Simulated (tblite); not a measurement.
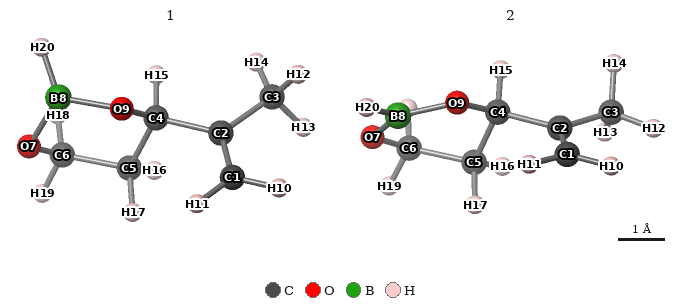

Two geometries of C6H11BO2, drawn at one scale. One is the start of a relaxation, the other its converged end. The picture is a ball-and-stick view, seen at a tilt.

The calculation used GFN2-xTB geometry optimisation, gas phase (tblite 0.8.0). 

Q: Which one is relaxed?

A: Structure 2 is the relaxed one. The atom that moves furthest after the best rigid fit is H20 (1.78 Å). Largest moves by element: H 1.78 Å, C 0.66 Å, B 0.41 Å, O 0.38 Å. Among the contacts that change: B8–O9 1.476 → 1.348 Å, C3–H12 1.119 → 1.086 Å, C4–H15 1.125 → 1.102 Å, C6–H18 1.121 → 1.098 Å. Bond angles that change, for instance: C4–O9–B8 108.8° → 120.6°, C6–O7–B8 107.5° → 119.3°, O7–B8–O9 115.5° → 124.5°. Groups turn about O7–B8 by about 75°, B8–O9 by about 75°, C2–C3 by about 65°. After 181 geometry steps the energy has fallen by 43.4 kcal/mol. The run took 2.2 s on 1 thread of Arm Neoverse N1, on a shared host.
